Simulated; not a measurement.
## Nudged elastic band of CH7AlSSi2 (part 1 of 2)

- system: CH7AlSSi2
- method: RKS B3LYP-D4/cc-pVDZ

The run did not end well. It belongs to a series of runs on one base structure; here: band between the two ends.

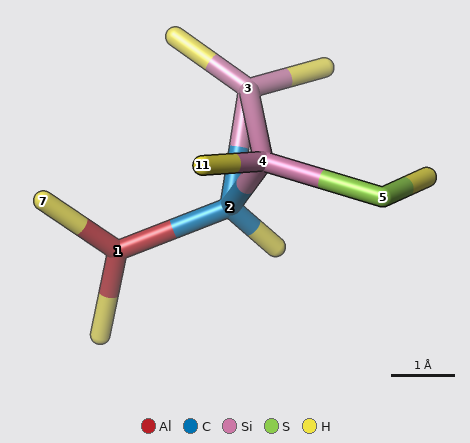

Fig. 1: The structure as given in the input (stick view, seen at a tilt; atoms are numbered from 1 in the order of the input). Sticks mark near contacts.

### Input file
```yaml
crystal:
  periodic: [false, false, false]
  atoms:
    - { symbol: Al, position_ang: [-0.368741, 0.943715, 2.038996] }
    - { symbol: C, position_ang: [-0.432656, 0.45636, 0.158131] }
    - { symbol: Si, position_ang: [1.182705, 0.596481, -0.917839] }
    - { symbol: Si, position_ang: [0.123028, -1.307858, -0.348442] }
    - { symbol: S, position_ang: [-1.122161, -2.448689, -1.70968] }
    - { symbol: H, position_ang: [-1.541007, 1.792079, 2.699897] }
    - { symbol: H, position_ang: [0.882333, 0.474387, 2.903689] }
    - { symbol: H, position_ang: [-1.343354, 0.831854, -0.334361] }
    - { symbol: H, position_ang: [0.961984, 1.155698, -2.283092] }
    - { symbol: H, position_ang: [2.39266, 1.168866, -0.258939] }
    - { symbol: H, position_ang: [0.51484, -2.239019, 0.745723] }
    - { symbol: H, position_ang: [-1.17273, -1.478974, -2.660086] }
basis:
  gaussian: { orbitals: cc-pVDZ }
hamiltonian:
  xc: b3lyp
  dispersion: d4
neb:
  order_check: false
  images: 7
  f_tol: 0.05
  max_iterations: 28
  final_atoms:
    - { symbol: Al, position_ang: [0.05329795, 1.10371802, 2.00943976] }
    - { symbol: C, position_ang: [0.21564558, 0.1992679, 0.29932229] }
    - { symbol: Si, position_ang: [1.48789767, 0.73771911, -0.73839357] }
    - { symbol: Si, position_ang: [-0.94893147, -1.17484782, -0.1658102] }
    - { symbol: S, position_ang: [-0.67711921, -1.95964295, -2.19080426] }
    - { symbol: H, position_ang: [-1.10072109, 0.68165029, 3.01867207] }
    - { symbol: H, position_ang: [1.08467067, 2.25876478, 2.37367667] }
    - { symbol: H, position_ang: [-2.3681278, -0.72312255, -0.01243924] }
    - { symbol: H, position_ang: [1.78112688, 0.20770086, -2.09937815] }
    - { symbol: H, position_ang: [2.41056775, 1.83661216, -0.33408123] }
    - { symbol: H, position_ang: [-0.73644053, -2.38533791, 0.68708043] }
    - { symbol: H, position_ang: [-1.1249654, -0.83758189, -2.81328758] }
  initial_path:
    images:
      - { positions_ang: [[-0.368741, 0.943715, 2.038996], [-0.432656, 0.45636, 0.158131], [1.182705, 0.596481, -0.917839], [0.123028, -1.307858, -0.348442], [-1.122161, -2.448689, -1.70968], [-1.541007, 1.792079, 2.699897], [0.882333, 0.474387, 2.903689], [-1.343354, 0.831854, -0.334361], [0.961984, 1.155698, -2.283092], [2.39266, 1.168866, -0.258939], [0.51484, -2.239019, 0.745723], [-1.17273, -1.478974, -2.660086]] }
      - { positions_ang: [[-0.36548588, 0.97033092, 1.97520528], [-0.44872607, 0.47135347, 0.08436487], [1.16105856, 0.61648854, -0.94495133], [0.11958616, -1.2875062, -0.35977687], [-1.11375299, -2.37743502, -1.78002439], [-1.5441455, 1.85178329, 2.61953223], [0.8758694, 0.51558392, 2.84818577], [-1.31848911, 0.51492323, 0.05482827], [0.98394274, 1.09576009, -2.31705496], [2.37192099, 1.10468453, -0.22996591], [0.47072181, -2.16519016, 0.77751606], [-1.11559911, -1.36587661, -2.69386202]] }
      - { positions_ang: [[-0.36223076, 0.99694684, 1.91141455], [-0.46479614, 0.48634694, 0.01059873], [1.13941212, 0.63649609, -0.97206365], [0.11614431, -1.2671544, -0.37111174], [-1.10534498, -2.30618105, -1.85036879], [-1.54728399, 1.91148757, 2.53916747], [0.86940581, 0.55678083, 2.79268254], [-1.29362422, 0.19799246, 0.44401753], [1.00590149, 1.03582219, -2.35101792], [2.35118197, 1.04050306, -0.20099282], [0.42660362, -2.09136131, 0.80930912], [-1.05846822, -1.25277921, -2.72763803]] }
      - { positions_ang: [[-0.35897565, 1.02356277, 1.84762383], [-0.48086621, 0.5013404, -0.0631674], [1.11776569, 0.65650363, -0.99917598], [0.11270247, -1.2468026, -0.38244661], [-1.09693697, -2.23492707, -1.92071318], [-1.55042249, 1.97119186, 2.4588027], [0.86294221, 0.59797775, 2.73717931], [-1.26875934, -0.11893831, 0.8332068], [1.02786023, 0.97588428, -2.38498088], [2.33044296, 0.97632159, -0.17201972], [0.38248543, -2.01753247, 0.84110218], [-1.00133733, -1.13968182, -2.76141405]] }
      - { positions_ang: [[-0.35572053, 1.05017869, 1.7838331], [-0.49693628, 0.51633387, -0.13693354], [1.09611925, 0.67651118, -1.02628831], [0.10926063, -1.22645079, -0.39378148], [-1.08852897, -2.1636731, -1.99105758], [-1.55356098, 2.03089614, 2.37843794], [0.85647861, 0.63917466, 2.68167608], [-1.24389445, -0.43586908, 1.22239606], [1.04981897, 0.91594638, -2.41894384], [2.30970395, 0.91214011, -0.14304663], [0.33836723, -1.94370363, 0.87289524], [-0.94420645, -1.02658443, -2.79519006]] }
      - { positions_ang: [[-0.25346591, 1.06356352, 1.84023477], [-0.31879081, 0.43706738, -0.02786958], [1.19406385, 0.69181316, -0.95431462], [-0.1552874, -1.21355005, -0.33678866], [-0.98567653, -2.11266556, -2.04099425], [-1.44035101, 1.69358468, 2.53849647], [0.91352663, 1.04407219, 2.60467623], [-1.52495279, -0.50768245, 0.91368724], [1.23264595, 0.738885, -2.33905242], [2.3349199, 1.14325813, -0.19080528], [0.06966529, -2.0541122, 0.82644154], [-0.98939618, -0.9793338, -2.79971444]] }
      - { positions_ang: [[-0.15121129, 1.07694835, 1.89663643], [-0.14064535, 0.35780089, 0.08119438], [1.29200846, 0.70711515, -0.88234094], [-0.41983542, -1.20064931, -0.27979584], [-0.88282409, -2.06165802, -2.09093092], [-1.32714104, 1.35627322, 2.698555], [0.97057464, 1.44896972, 2.52767638], [-1.80601112, -0.57949581, 0.60497841], [1.41547292, 0.56182362, -2.259161], [2.36013585, 1.37437614, -0.23856393], [-0.19903665, -2.16452077, 0.77998784], [-1.03458592, -0.93208316, -2.80423882]] }
      - { positions_ang: [[-0.04895667, 1.09033319, 1.9530381], [0.03750012, 0.2785344, 0.19025833], [1.38995306, 0.72241713, -0.81036725], [-0.68438344, -1.18774856, -0.22280302], [-0.77997165, -2.01065048, -2.14086759], [-1.21393107, 1.01896176, 2.85861354], [1.02762266, 1.85386725, 2.45067653], [-2.08706946, -0.65130918, 0.29626958], [1.5982999, 0.38476224, -2.17926957], [2.3853518, 1.60549415, -0.28632258], [-0.46773859, -2.27492934, 0.73353414], [-1.07977566, -0.88483253, -2.8087632]] }
      - { positions_ang: [[0.05329795, 1.10371802, 2.00943976], [0.21564558, 0.1992679, 0.29932229], [1.48789767, 0.73771911, -0.73839357], [-0.94893147, -1.17484782, -0.1658102], [-0.67711921, -1.95964295, -2.19080426], [-1.10072109, 0.68165029, 3.01867207], [1.08467067, 2.25876478, 2.37367667], [-2.3681278, -0.72312255, -0.01243924], [1.78112688, 0.20770086, -2.09937815], [2.41056775, 1.83661216, -0.33408123], [-0.73644053, -2.38533791, 0.68708043], [-1.1249654, -0.83758189, -2.81328758]] }
```

Launched with:
```bash
dft run input.yaml --threads 2 --pin off --max-ram 3072MiB --backend cpu --events-out ev --progress --plain --runs-dir out
```

### Log
```
Engine: dft, x86_64-unknown-linux-gnu
Functional definition: B3LYP
  parameter a0 = 0.2
  parameter ax = 0.72
  parameter ac = 0.81
  exchange = (1 - a0 - ax)*slater_x + ax*b88_x + a0*exact_x
  correlation = (1 - ac)*vwn_rpa_c + ac*lyp_c
1342 factors; integrals over basis functions are off by at most 3.0e-4 eV
mean field evaluation 1: about -34332.0795 eV, gradient 5.6e1 eV
mean field evaluation 2: about -34316.7991 eV, gradient 8.3e1 eV
mean field evaluation 4: about -34339.9408 eV, gradient 4.9e0 eV
mean field evaluation 8: about -34340.0384 eV, gradient 7.4e-2 eV
mean field evaluation 16: about -34340.0384 eV, gradient 1.5e-5 eV
mean field -34340.03843352 eV, -1261.9731359178 hartree, gradient 1.5e-5 eV, S^2 0.000000; 0 other end points of the search recorded, 0 dependent functions left out
the calculation of the forces begins
reference -34340.03876391 eV, -1261.9731480596 hartree; 35, 35 occupied and 86, 86 virtual orbitals, 1342 factors
1342 factors; integrals over basis functions are off by at most 6.7e-4 eV
mean field evaluation 32: about -34340.0010 eV, gradient 3.8e-5 eV
mean field -34340.00103989 eV, -1261.9717617274 hartree, gradient 3.9e-5 eV, S^2 0.000000; 0 other end points of the search recorded, 0 dependent functions left out
[... from here on the field's lines of each further geometry are left out, up to the last ...]
NEB iter   1: max|band force component| = 1.509e1 eV/Å  barrier→ = 6.3724 eV  barrier← = 6.3826 eV  Δτ_max = 0.2000 Å  (334 SCF iters)
NEB iter   2: max|band force component| = 4.313e0 eV/Å  barrier→ = 4.2257 eV  barrier← = 4.2360 eV  Δτ_max = 0.2000 Å  (227 SCF iters)
NEB iter   3: max|band force component| = 2.615e0 eV/Å  barrier→ = 3.5215 eV  barrier← = 3.5318 eV  Δτ_max = 0.2000 Å  (208 SCF iters)
NEB iter   4: max|band force component| = 3.007e0 eV/Å  barrier→ = 3.3860 eV  barrier← = 3.3963 eV  Δτ_max = 0.1010 Å  (206 SCF iters)
NEB iter   5: max|band force component| = 1.762e0 eV/Å  barrier→ = 2.8892 eV  barrier← = 2.8995 eV  Δτ_max = 0.1024 Å  (197 SCF iters)
NEB iter   6: max|band force component| = 8.796e-1 eV/Å  barrier→ = 2.4653 eV  barrier← = 2.4755 eV  Δτ_max = 0.1053 Å  (204 SCF iters)
NEB iter   7: max|band force component| = 8.815e-1 eV/Å  barrier→ = 2.5453 eV  barrier← = 2.5555 eV  Δτ_max = 0.0504 Å  (198 SCF iters)
NEB iter   8: max|band force component| = 6.949e-1 eV/Å  barrier→ = 2.5396 eV  barrier← = 2.5499 eV  Δτ_max = 0.0501 Å  (192 SCF iters)
NEB iter   9: max|band force component| = 5.869e-1 eV/Å  barrier→ = 2.4906 eV  barrier← = 2.5008 eV  Δτ_max = 0.0503 Å  (188 SCF iters)
NEB iter  10: max|band force component| = 7.669e-1 eV/Å  barrier→ = 2.4073 eV  barrier← = 2.4175 eV  Δτ_max = 0.1012 Å  (188 SCF iters)
NEB iter  11: max|band force component| = 7.516e-1 eV/Å  barrier→ = 2.1912 eV  barrier← = 2.2015 eV  Δτ_max = 0.2000 Å  (186 SCF iters)
NEB iter  12: max|band force component| = 5.359e-1 eV/Å  barrier→ = 1.8357 eV  barrier← = 1.8459 eV  Δτ_max = 0.1996 Å  (193 SCF iters)
NEB iter  13: max|band force component| = 6.200e-1 eV/Å  barrier→ = 1.8474 eV  barrier← = 1.8577 eV  Δτ_max = 0.0997 Å  (196 SCF iters)
NEB iter  14: max|band force component| = 5.463e-1 eV/Å  barrier→ = 1.8948 eV  barrier← = 1.9051 eV  Δτ_max = 0.1007 Å  (188 SCF iters)
NEB iter  15: max|band force component| = 6.440e-1 eV/Å  barrier→ = 1.9938 eV  barrier← = 2.0041 eV  Δτ_max = 0.1003 Å  (193 SCF iters)
NEB iter  16: max|band force component| = 7.412e-1 eV/Å  barrier→ = 2.0883 eV  barrier← = 2.0986 eV  Δτ_max = 0.2000 Å  (191 SCF iters)
NEB iter  17: max|band force component| = 9.563e-1 eV/Å  barrier→ = 2.3852 eV  barrier← = 2.3955 eV  Δτ_max = 0.1992 Å  (195 SCF iters)
NEB iter  18: max|band force component| = 1.282e0 eV/Å  barrier→ = 2.8209 eV  barrier← = 2.8312 eV  Δτ_max = 0.2000 Å  (199 SCF iters)
NEB iter  19: max|band force component| = 1.443e0 eV/Å  barrier→ = 3.2539 eV  barrier← = 3.2642 eV  Δτ_max = 0.2000 Å  (200 SCF iters)
NEB iter  20: max|band force component| = 1.063e0 eV/Å  barrier→ = 3.5886 eV  barrier← = 3.5989 eV  Δτ_max = 0.2000 Å  (198 SCF iters)
NEB iter  21: max|band force component| = 9.575e-1 eV/Å  barrier→ = 3.6817 eV  barrier← = 3.6920 eV  Δτ_max = 0.2000 Å  (199 SCF iters)
NEB iter  22: max|band force component| = 1.298e0 eV/Å  barrier→ = 3.3559 eV  barrier← = 3.3662 eV  Δτ_max = 0.1002 Å  (195 SCF iters)
NEB iter  23: max|band force component| = 1.184e0 eV/Å  barrier→ = 3.2309 eV  barrier← = 3.2412 eV  Δτ_max = 0.1002 Å  (196 SCF iters)
NEB iter  24: max|band force component| = 1.158e0 eV/Å  barrier→ = 3.1073 eV  barrier← = 3.1176 eV  Δτ_max = 0.2000 Å  (192 SCF iters)
NEB iter  25: max|band force component| = 1.101e0 eV/Å  barrier→ = 2.5978 eV  barrier← = 2.6081 eV  Δτ_max = 0.1967 Å  (190 SCF iters)
NEB iter  26: max|band force component| = 1.148e0 eV/Å  barrier→ = 1.9700 eV  barrier← = 1.9802 eV  Δτ_max = 0.1973 Å  (188 SCF iters)
NEB iter  27: max|band force component| = 9.865e-1 eV/Å  barrier→ = 1.5817 eV  barrier← = 1.5920 eV  Δτ_max = 0.1998 Å  (190 SCF iters)
the calculation of the forces begins
reference -34339.96452639 eV, -1261.9704198809 hartree; 35, 35 occupied and 86, 86 virtual orbitals, 1342 factors
these checks for a lower state are left out or cut short: starts, cluster_reference, orbital_swaps, neighbouring_geometries, increment
1342 factors; integrals over basis functions are off by at most 6.2e-4 eV
mean field -34339.97303707 eV, -1261.9707326426 hartree, gradient 7.5e-5 eV, S^2 0.000000; 0 other end points of the search recorded, 0 dependent functions left out
the calculation of the forces begins
reference -34339.97337083 eV, -1261.9707449079 hartree; 35, 35 occupied and 86, 86 virtual orbitals, 1342 factors
NEB iter  28: max|band force component| = 6.986e-1 eV/Å  barrier→ = 1.3311 eV  barrier← = 1.3414 eV  Δτ_max = 0.2000 Å  (193 SCF iters)
```

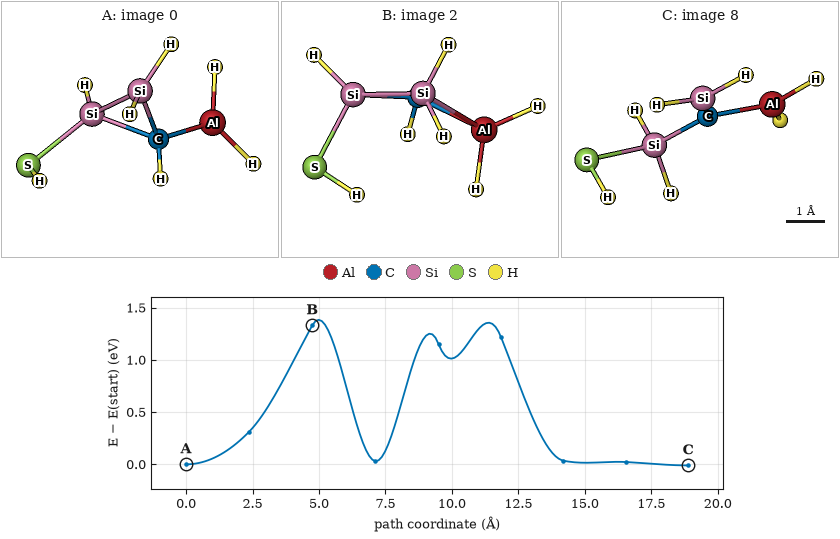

Fig. 2: Images of the last band (counted from 0; ball-and-stick, seen at a tilt) above the energy along the path; the line is a cubic interpolation that uses the forces. The highest image is number 2, 1.331 eV above the start and 1.341 eV above the end; the end lies 0.010 eV below the start. The path is 18.89 Å long. The band had not converged after 28 iterations.

Timing: the B3LYP-D4/cc-pVDZ path search behind this (12 atoms in its input) lasted 20 min of wall time on 2 threads of Intel Xeon Platinum 8488C (Sapphire Rapids), with a peak memory of 0.35 GiB. The host was shared, so the time is rough. The program was a development build.
